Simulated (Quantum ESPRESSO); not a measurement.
# 2H-MoSSe, 2 layers, AA' stacking, stepped through the field along the normal, part 2 of 4

Aim: how the results for 2H-MoSSe, 2 layers, AA' stacking change with the field along the normal.

Quantum ESPRESSO 7.5; plane-wave DFT, PBE, GBRV ultrasoft pseudopotentials.

So far. Step 2 (Relaxing cell and ions of the reference):  The last row is no step: it is a fresh SCF in the final cell with a new plane-wave basis, +0 meV from the row before.

## (3) Self-consistent run, 0 V/Å

The self-consistent run of this member.

Level of this step: plane-wave DFT, PBE, GBRV ultrasoft pseudopotentials (Quantum ESPRESSO 7.5).

Contents of m0.scf.in:

```
&control
  prefix = 'm0.scf'
  outdir = './out'
  pseudo_dir = './pseudo'
  calculation = 'scf'
  tprnfor = .true.
  tefield = .true.
  dipfield = .true.
/
&system
  ibrav = 0
  nat = 6
  ntyp = 3
  ecutwfc = 40
  ecutrho = 200
  occupations = 'smearing'
  smearing = 'fd'
  degauss = 0.002
  edir = 3
  emaxpos = 0.97
  eopreg = 0.04
  eamp = 0.0
  nbnd = 32
/
&electrons
  conv_thr = 1e-09
  mixing_beta = 0.4
  electron_maxstep = 120
  mixing_mode = 'plain'
/
ATOMIC_SPECIES
  Se  78.9710  se_pbe_v1.uspp.F.UPF
  Mo  95.9500  mo_pbe_v1.uspp.F.UPF
  S   32.0600  s_pbe_v1.4.uspp.F.UPF
CELL_PARAMETERS angstrom
  3.21630640700000 0.00000000000000 0.00000000000000
  -1.60815320300000 2.78540305400000 0.00000000000000
  0.00000000000000 0.00000000000000 26.98614275600000
ATOMIC_POSITIONS crystal
  Se  0.333333333300 0.666666666700 0.324020197200
  Mo  0.000000000000 0.000000000000 0.387343434600
  S   0.333333333300 0.666666666700 0.444095586300
  Se  0.000000000000 0.000000000000 0.556469625100
  Mo  0.333333333300 0.666666666700 0.619791850600
  S   0.000000000000 0.000000000000 0.676571693700
K_POINTS automatic
  12 12 1 0 0 0
```

On the command line:

```console
$ OMP_NUM_THREADS=1 mpirun -n 4 pw.x -nk 4 -in m0.scf.in > m0.scf.out
```

Log:

```text
[banner, memory and clock lines left out]
Program PWSCF v.7.5 starts
[citation notice left out]

[...]
bravais-lattice index     =            0
     lattice parameter (alat)  =       6.0779  a.u.
     unit-cell volume          =    1631.4842 (a.u.)^3
     number of atoms/cell      =            6
     number of atomic types    =            3
     number of electrons       =        52.00
     number of Kohn-Sham states=           32
     kinetic-energy cutoff     =      40.0000  Ry
     charge density cutoff     =     200.0000  Ry
     scf convergence threshold =      1.0E-09
     mixing beta               =       0.4000
     number of iterations used =            8  plain     mixing
     Exchange-correlation=  SLA  PW   PBX  PBC
                           (   1   4   3   4   0   0   0)

[...]
PseudoPot. # 1 for Se read from file:
     ./pseudo/se_pbe_v1.uspp.F.UPF
     Pseudo is Ultrasoft + core correction, Zval =  6.0
     Generated by new atomic code, or converted to UPF format
     Using radial grid of  877 points,  6 beta functions with:
                l(1) =   0
                l(2) =   0
                l(3) =   1
                l(4) =   1
                l(5) =   2
                l(6) =   2
     Q(r) pseudized with  8 coefficients,  rinner =    1.300   1.300   1.300
                                                       1.300   1.300

     PseudoPot. # 2 for Mo read from file:
     ./pseudo/mo_pbe_v1.uspp.F.UPF
     Pseudo is Ultrasoft + core correction, Zval = 14.0
     Generated by new atomic code, or converted to UPF format
     Using radial grid of  889 points,  6 beta functions with:
                l(1) =   0
                l(2) =   0
                l(3) =   1
                l(4) =   1
                l(5) =   2
                l(6) =   2
     Q(r) pseudized with  6 coefficients,  rinner =    1.000   1.000   1.000
                                                       1.000   1.000

     PseudoPot. # 3 for S  read from file:
     ./pseudo/s_pbe_v1.4.uspp.F.UPF
     Pseudo is Ultrasoft + core correction, Zval =  6.0
     Generated by new atomic code, or converted to UPF format
     Using radial grid of  907 points,  6 beta functions with:
                l(1) =   0
                l(2) =   0
                l(3) =   1
                l(4) =   1
                l(5) =   2
                l(6) =   2
     Q(r) pseudized with  8 coefficients,  rinner =    1.300   1.300   1.300
                                                       1.300   1.300

     atomic species   valence    mass     pseudopotential
     Se                6.00    78.97100     Se( 1.00)
     Mo               14.00    95.95000     Mo( 1.00)
     S                 6.00    32.06000     S ( 1.00)

     No symmetry found

[...]
number of k points=    74  Fermi-Dirac smearing, width (Ry)=  0.0020
[...]
Dense  grid:    78091 G-vectors     FFT dimensions: (  27,  27, 240)

     Smooth grid:    55837 G-vectors     FFT dimensions: (  25,  25, 216)

     Initial potential from superposition of free atoms

     starting charge      51.9977, renormalised to      52.0000

     negative rho (up, down):  3.183E-03 0.000E+00

     Adding external electric field

     Computed dipole along edir(3) :
        Dipole               -0.0001 Ry au,         -0.0001 Debye
        Dipole field         -0.0000 Ry au,

        Potential amp.        0.0000 Ry
        Total length         48.9566 bohr

     Starting wfcs are   42 randomized atomic wfcs

     per-process dynamical memory:   121.3 Mb

     Self-consistent Calculation

     iteration #  1     ecut=    40.00 Ry     beta= 0.40
     Davidson diagonalization with overlap
     ethr =  1.00E-02,  avg # of iterations =  2.0

     Threshold (ethr) on eigenvalues was too large:
     Diagonalizing with lowered threshold

     Davidson diagonalization with overlap
     ethr =  7.16E-04,  avg # of iterations =  1.3

     negative rho (up, down):  3.249E-03 0.000E+00

     Adding external electric field

     Computed dipole along edir(3) :
        Dipole               -0.8791 Ry au,         -2.2344 Debye
        Dipole field         -0.0068 Ry au,

        Potential amp.        0.6630 Ry
        Total length         48.9566 bohr

     total energy              =    -414.26997005 Ry
     estimated scf accuracy    <       0.40631576 Ry

     iteration #  2     ecut=    40.00 Ry     beta= 0.40
[...]
negative rho (up, down):  2.143E-03 0.000E+00

[...]
Dipole                0.0356 Ry au,          0.0906 Debye
[...]
total energy              =    -412.65170330 Ry
     estimated scf accuracy    <      97.42299293 Ry

     iteration #  3     ecut=    40.00 Ry     beta= 0.40
[...]
negative rho (up, down):  2.011E-03 0.000E+00

[...]
Dipole                0.1245 Ry au,          0.3165 Debye
[...]
total energy              =    -414.33303053 Ry
     estimated scf accuracy    <       0.70450502 Ry

     iteration #  4     ecut=    40.00 Ry     beta= 0.40
[...]
negative rho (up, down):  1.960E-03 0.000E+00

[...]
Dipole                0.0377 Ry au,          0.0958 Debye
[...]
total energy              =    -414.41176824 Ry
     estimated scf accuracy    <       0.08360787 Ry

     iteration #  5     ecut=    40.00 Ry     beta= 0.40
[...]
negative rho (up, down):  1.952E-03 0.000E+00

[...]
Dipole                0.0623 Ry au,          0.1584 Debye
[...]
total energy              =    -414.41403117 Ry
     estimated scf accuracy    <       0.10866100 Ry

     iteration #  6     ecut=    40.00 Ry     beta= 0.40
[...]
negative rho (up, down):  1.969E-03 0.000E+00

[...]
Dipole                0.0744 Ry au,          0.1892 Debye
[...]
total energy              =    -414.41943459 Ry
     estimated scf accuracy    <       0.03435734 Ry

[...]
iteration # 17     ecut=    40.00 Ry     beta= 0.40
[...]
negative rho (up, down):  3.259E-03 0.000E+00

[...]
Dipole               -0.1315 Ry au,         -0.3344 Debye
[...]
total energy              =    -414.41718925 Ry
     estimated scf accuracy    <       0.00000005 Ry

     iteration # 18     ecut=    40.00 Ry     beta= 0.40
[...]
negative rho (up, down):  3.261E-03 0.000E+00

[...]
Dipole               -0.1316 Ry au,         -0.3345 Debye
[...]
total energy              =    -414.41718927 Ry
     estimated scf accuracy    <          3.5E-09 Ry

     iteration # 19     ecut=    40.00 Ry     beta= 0.40
[...]
negative rho (up, down):  3.262E-03 0.000E+00

[...]
Dipole               -0.1316 Ry au,         -0.3346 Debye
[...]
total energy              =    -414.41718927 Ry
     estimated scf accuracy    <          2.3E-09 Ry

     iteration # 20     ecut=    40.00 Ry     beta= 0.40
[...]
negative rho (up, down):  3.262E-03 0.000E+00

[...]
Dipole               -0.1315 Ry au,         -0.3344 Debye
[...]
End of self-consistent calculation

          k = 0.0000 0.0000 0.0000 (  6907 PWs)   bands (ev):

   -59.2592 -58.6131 -33.4184 -33.1989 -33.1989 -32.7709 -32.5527 -32.5527
   -12.7670 -12.1450 -11.4643 -10.7824  -4.1650  -3.2778  -0.8838  -0.8838
    -0.7214  -0.2239  -0.2239   0.4027   0.4081   0.4081   1.0564   1.0564
     1.7254   2.3390   4.4184   4.4184   4.7768   4.7768   5.0907   5.0907

          k = 0.0000 0.0962 0.0000 (  6949 PWs)   bands (ev):

   -59.2570 -58.6109 -33.4138 -33.2218 -33.2041 -32.7663 -32.5755 -32.5579
   -12.6651 -12.0456 -11.4106 -10.7326  -4.0465  -3.1619  -1.1910  -0.8346
    -0.8057  -0.4612  -0.1439   0.1101   0.2713   0.5064   0.9179   1.0385
     1.7548   2.2274   4.2607   4.4092   4.4912   4.7246   4.9187   5.0554

[...]
the Fermi energy is     2.7589 ev

!    total energy              =    -414.41718927 Ry
     estimated scf accuracy    <          2.1E-10 Ry
     smearing contrib. (-TS)   =      -0.00000000 Ry
     internal energy E=F+TS    =    -414.41718927 Ry

     The total energy is F=E-TS. E is the sum of the following terms:
     one-electron contribution =   -3073.29921744 Ry
     hartree contribution      =    1543.08222070 Ry
     xc contribution           =    -115.18271314 Ry
     ewald contribution        =    1230.98238733 Ry
     electric field correction =       0.00013329 Ry

     convergence has been achieved in  20 iterations

     negative rho (up, down):  3.262E-03 0.000E+00

     Forces acting on atoms (cartesian axes, Ry/au):

     atom    1 type  1   force =    -0.00000001    0.00000002   -0.00478775
     atom    2 type  2   force =     0.00000001   -0.00000001   -0.00261809
     atom    3 type  3   force =     0.00000000    0.00000004    0.00037368
     atom    4 type  1   force =    -0.00000002   -0.00000000    0.00041187
     atom    5 type  2   force =    -0.00000002   -0.00000002    0.00201277
     atom    6 type  3   force =     0.00000004   -0.00000002    0.00460752

     Total force =     0.007441     Total SCF correction =     0.000076

[...]
```

It took 3.1 min on 4 MPI ranks of Arm Neoverse V1, shared host; peak memory 0.84 GiB.

This step gave:

```
free energy                          : -5638.4331 eV
Fermi energy                         : 2.759 eV
dipole along the normal              : -0.06962 e·Å
valence top, on the run's zero       : 2.339 eV
conduction bottom, on the run's zero : 3.227 eV
gap by band count                    : 0.8879 eV
```

## (4) Electrostatic potential, 0 V/Å

plot_num = 11 writes the bare and Hartree potential, from which vacuum levels or, in a crystal, the mean potential are read.

Contents of m0.pot.in:

```
&inputpp
  prefix = 'm0.scf'
  outdir = './out'
  filplot = 'm0.pot.dat'
  plot_num = 11
/
```

On the command line:

```console
$ OMP_NUM_THREADS=1 mpirun -n 4 pp.x -in m0.pot.in > m0.pot.out
```

Log:

```text
[banner, memory and clock lines left out]
Program POST-PROC v.7.5 starts

          URL

     ./out/m0.scf.save/

     IMPORTANT: XC functional enforced from input :
     Exchange-correlation= PBE
                           (   1   4   3   4   0   0   0)
     Any further DFT definition will be discarded
     Please, verify this is what you really want

     negative rho (up, down):  3.262E-03 0.000E+00

     Adding external electric field

     Computed dipole along edir(3) :
        Dipole               -0.1315 Ry au,         -0.3344 Debye
        Dipole field         -0.0010 Ry au,

        Potential amp.        0.0992 Ry
        Total length         48.9566 bohr

     Calling punch_plot, plot_num =  11

     Adding external electric field

     Computed dipole along edir(3) :
        Dipole               -0.1315 Ry au,         -0.3344 Debye
        Dipole field         -0.0010 Ry au,

        Potential amp.        0.0992 Ry
        Total length         48.9566 bohr

     Writing data to file  m0.pot.dat
     Message from routine chdens:
     namelist plot not found or invalid, exiting
```

Wall time 1.2 s (4 MPI ranks); peak memory 0.1 GiB.

This step gave:

```
slope of the potential above                                          : 3.36e-5 eV/Å
upper vacuum line continued to the top atoms, over the valence top    : 5.869 eV
slope of the potential below                                          : -3.21e-5 eV/Å
lower vacuum line continued to the bottom atoms, over the valence top : 4.463 eV
vacuum level at the upper face over the valence top of the mesh       : 5.869 eV
vacuum level at the lower face over the valence top of the mesh       : 4.463 eV
```

The potential energy, planar mean oscillates, so the rows of the table below give means over windows of 2 Å about each position, cut where the curve ends. Its maxima inside the range that stand out by 2 % of the span (Å: eV): 9.6: -5.56, 11.4: -6.76, 13.5: 4.16, 15.9: -4.99, 17.5: -6.12, 26.0: 5.87. Its minima: 8.8: -18.0, 10.5: -27.1, 11.9: -13.6, 15.1: -17.3, 16.8: -26.4, 18.2: -13.0.

Electrostatic potential energy of an electron, with the sawtooth; zero at the highest filled level of the SCF mesh. The potential energy, planar mean by z; means over each step:

| z (Å) | potential energy, planar mean (eV) |
| --- | --- |
| 0 | 4.51 |
| 2 | 4.46 |
| 4 | 4.46 |
| 6 | 4.41 |
| 8 | -5.00 |
| 10 | -15.6 |
| 12 | -7.41 |
| 14 | -1.75 |
| 16 | -14.9 |
| 18 | -9.33 |
| 20 | 5.09 |
| 22 | 5.87 |
| 24 | 5.87 |
| 26 | 5.70 |

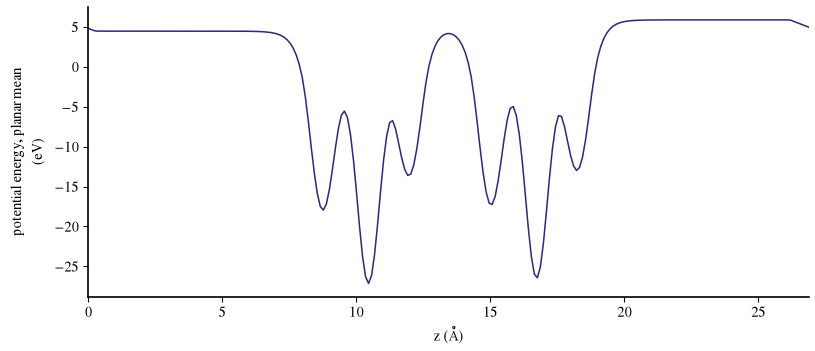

Potential energy, planar mean, plotted against z.

(Part 2 of 4 ends here.)

[Logs are printed without paths, hosts, clocks, repeated set-up lines and the standing remarks that a program may print on its own settings, such as how far it seeks lower states.]

[Hosts, paths, dates, database ids (printed as entryN), source tags and the programs' standing remarks are cut or masked in the printed files.]

[Maps of the electrostatic potential energy from the unnamed code leave out the sawtooth potential of an applied field or a dipole correction, so their vacuum need not be flat; planar profiles and work functions include it.]
